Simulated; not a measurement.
**Ligand exchange: Sn(CH3)F3 + C3H4F2 → SnF4 + C4H7F**

Species: Sn(CH3)F3, singlet; C3H4F2 `C/C(F)=C/F`, singlet; SnF4 `[F][Sn]([F])([F])[F]`, singlet; C4H7F `C/C=C(/C)F`, singlet. The partners trade CH3 for F: Sn–CH3 and C–F bonds give way to Sn–F and C–CH3.

Shapes, held fixed at every level: PBE0-D4/def2-TZVP. Programs: an electronic-structure code. Electronic energies: no zero-point or thermal term.

| level | kind | ΔE (kJ/mol) | less CCSD(T)/def2-TZVPP |
| --- | --- | --- | --- |
| PBE-D4/def2-TZVPP | GGA | -67.5 | +7.2 |
| r2SCAN-D4/def2-TZVPP | meta-GGA | -74.7 | 0.0 |
| B3LYP-D4/def2-TZVPP | global hybrid | -69.2 | +5.5 |
| wB97M-V/def2-TZVPP | range-separated hybrid | -72.2 | +2.5 |
| MP2/def2-TZVPP | perturbation theory | -80.9 | -6.2 |
| CCSD/def2-TZVPP | coupled cluster or CI | -74.1 | +0.6 |
| CCSD(T)/def2-TZVPP | coupled cluster or CI | -74.7 | 0.0 |

The highest level, CCSD(T)/def2-TZVPP, gives ΔE = -74.7 kJ/mol; the levels span -80.9 to -67.5. The column of differences is taken from that level and isn't an error. No measured value is set beside it here. For atoms past krypton def2 sets carry core potentials with scalar relativity. Correlated rows may include outer-core shells of Sn, which these sets cover unevenly.

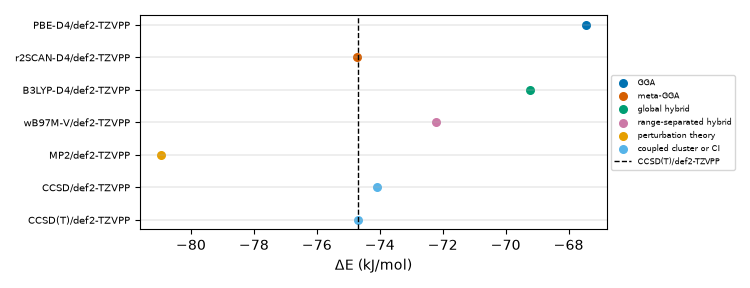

The values of the table, level by level.

Run times: 23 timed runs behind this (inputs of 5 to 12 atoms) took 1.2 s to 2.6 min of wall time each (median 4.2 s), on 2 to 4 threads of Intel Xeon 6975P-C (where recorded). Among them: PBE-D4/def2-TZVPP single point (4 runs), 1.2 to 2.5 s each; CCSD(T)/def2-TZVPP single point (4 runs), 39 s to 2.6 min each. Each time covers all that its run computed. Some hosts were shared, so the times are rough. The program was a development build.
